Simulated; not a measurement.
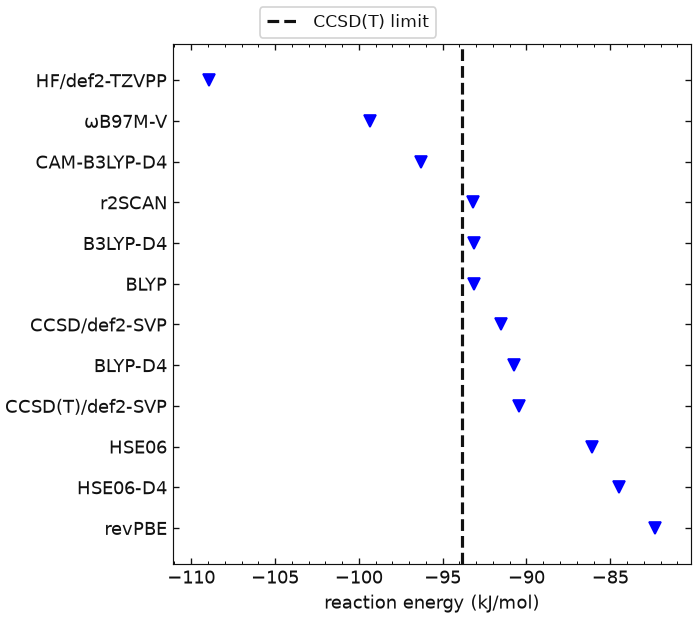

Electronic reaction energy of Si₂H₅Br ([SiH3][SiH2]Br) + HCl (Cl) → SiH₂BrCl (Cl[SiH2]Br) + SiH₄ ([SiH4]) (SMILES in brackets) at several levels (functionals in def2-TZVPP unless a basis is named), isolated molecules at PBE0-D4 triple-zeta geometries, minima by their frequencies, no zero-point or thermal terms. The line is frozen-core CCSD(T) at the basis limit (MP2 extrapolated from triple and quadruple zeta, plus CCSD(T) less MP2 in a smaller set). No dispersion term is added to r2SCAN, BLYP, HSE06 and revPBE. The distance of CCSD/def2-SVP and CCSD(T)/def2-SVP to the limit includes basis error.

### What range do the values span, the line included?

From −109.0 kJ/mol (HF/def2-TZVPP) to −82.3 kJ/mol (revPBE).

### Give the values.

```
           level  kJ/mol  less CCSD(T) limit
   HF/def2-TZVPP  −109.0               −15.2
         ωB97M-V   −99.4                −5.5
    CAM-B3LYP-D4   −96.3                −2.5
          r2SCAN   −93.2                 0.6
        B3LYP-D4   −93.2                 0.7
            BLYP   −93.1                 0.7
   CCSD/def2-SVP   −91.5                 2.3
         BLYP-D4   −90.7                 3.1
CCSD(T)/def2-SVP   −90.4                 3.4
           HSE06   −86.1                 7.7
        HSE06-D4   −84.5                 9.4
          revPBE   −82.3                11.5
   CCSD(T) limit   −93.8                 0.0
```

Caveats: no scalar relativity up to krypton; outer-core shells are correlated without core-valence functions, which makes the correlated values less sure.
